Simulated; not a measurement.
The input:

```
crystal:
  lattice:
    - [3.0246500861, -2.89e-08, 0.0]
    - [-1.512325018, 2.6194238265, 0.0]
    - [0.0, 0.0, 4.838386]
  atoms:
    - { symbol: Ti, position: [0.3333333333, 0.6666666667, 0.759327] }
    - { symbol: Ti, position: [0.6666666667, 0.3333333333, 0.240673] }
    - { symbol: C, position: [0.0, 0.0, 0.0] }
basis:
  ecutwfc: 420
kpoints:
  mp_grid: { grid: [18, 18, 10] }
  band_path:
    path:
      - [[0.0, 0.0, 0.0], [0.5, 0.0, 0.0], [0.33333333, 0.33333333, 0.0], [0.0, 0.0, 0.0], [0.0, 0.0, 0.5], [0.5, 0.0, 0.5], [0.33333333, 0.33333333, 0.5], [0.0, 0.0, 0.5]]
      - [[0.5, 0.0, 0.5], [0.5, 0.0, 0.0]]
      - [[0.33333333, 0.33333333, 0.5], [0.33333333, 0.33333333, 0.0]]
    npoints: 14
hamiltonian:
  xc: pbesol
scf:
  occupations: { method: gaussian, width: 0.1 }
  n_extra_bands: 7
output:
  forces: true
  stress: true
  eigenvalues: true
  populations: true
  dos: { projected: true, de: 0.02, nscf_kmesh: { grid: [22, 22, 12] } }
  bader: true
  write_density: true
  write_potential: true
  elf: true
  volumetric_format: npy
```

Command:
```bash
dft run input.yaml --threads 1 --pin off --max-ram 3072MiB --backend cpu --events-out ev --progress --plain --runs-dir out
```

Predict the main features of the band structure and density of states. The path is Γ–M–K–Γ–A–L–H–A|L–M|H–K.

A metal: 2 bands cross the Fermi level along this path. The density of states at the Fermi level isn't well fixed here: it changes fast, and within 0.3 eV it runs from 1.6 to 4.7 per eV and cell. By projected weight, the states within 0.3 eV of the Fermi level are Ti 3d (90 %).

The structure is an invented one, so it need not be a known or stable phase.

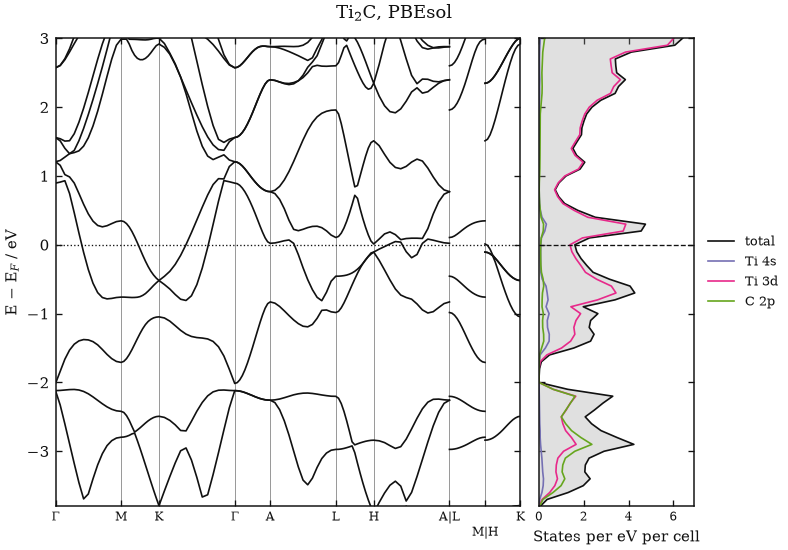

Band structure and density of states. Energies are counted from the Fermi level. The partial curves are projected on Löwdin-orthogonalised atomic shells.

Cost: the PBEsol single point behind this (3 atoms in its input) took 56 s of wall time on one thread of Arm Neoverse V1, with a peak memory of 0.55 GiB. The host was shared with other jobs. The program was a development build.
